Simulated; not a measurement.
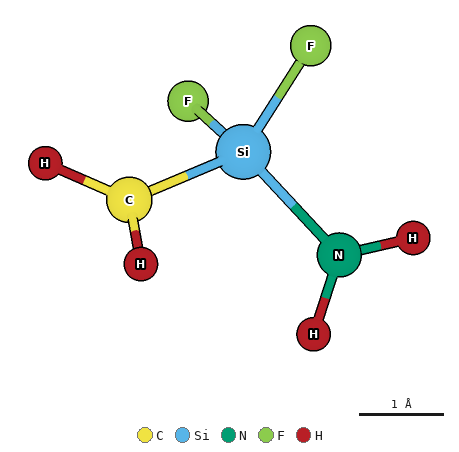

CH$_{4}$F$_{2}$NSi (multiplicity 2), before the relaxation. Style: ball-and-stick. Shown at a tilt.

The start comes from PBE-D4/def2-SVP.

Computed with UKS PBE0-D4/def2-TZVP.

Input
```yaml
crystal:
  periodic: [false, false, false]
  atoms:
    - {symbol: C, position_ang: [-0.782791, 1.152281, -0.672822]}
    - {symbol: Si, position_ang: [0.523171, -0.060452, -0.224187]}
    - {symbol: N, position_ang: [0.052797, -0.996078, 1.131239]}
    - {symbol: F, position_ang: [0.890203, -0.919573, -1.570014]}
    - {symbol: F, position_ang: [1.947642, 0.638705, 0.166131]}
    - {symbol: H, position_ang: [-1.475037, 1.580891, 0.071386]}
    - {symbol: H, position_ang: [-0.893739, 1.541456, -1.698936]}
    - {symbol: H, position_ang: [-0.897497, -1.367001, 1.190191]}
    - {symbol: H, position_ang: [0.723850, -1.616629, 1.589912]}
basis:
  gaussian: {orbitals: def2-TZVP}
magnetization: {spin_polarized: true, initial_magnetization: 1}
hamiltonian: {xc: pbe0, dispersion: d4}
relax: {f_tol: 0.005, max_steps: 150}
```

Question: Predict the outcome.

Answer: Over 10 geometry steps the energy falls by 0.104 eV. The largest force component goes from 1.2 to 0.0035 eV/Å. The largest move after the best rigid fit is that of H6, 0.18 Å. Largest moves by element: H 0.18 Å, F 0.08 Å, N 0.06 Å, C 0.02 Å, Si 0.01 Å. Among the contacts that change: Si2–F4 1.638 → 1.594 Å, Si2–F5 1.634 → 1.591 Å, Si2–N3 1.713 → 1.688 Å, C1–H6 1.103 → 1.085 Å.

The structure at the end:

```xyz
9

C    -0.7631    1.1609   -0.6674
Si    0.5130   -0.0626   -0.2223
N     0.0408   -1.0271    1.0798
F     0.8674   -0.8656   -1.5526
F     1.8911    0.6049    0.2089
H    -1.3409    1.6943    0.0797
H    -0.9756    1.4300   -1.6964
H    -0.8636   -1.4656    1.1130
H     0.7195   -1.5157    1.6403
```

After the run, drawn alike:

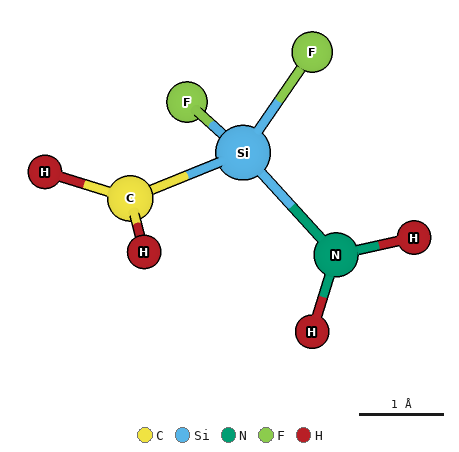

Cost: the PBE0-D4/def2-TZVP relaxation behind this (9 atoms in its input) needed 25 s on 4 threads (processor not recorded). The program was a development build.
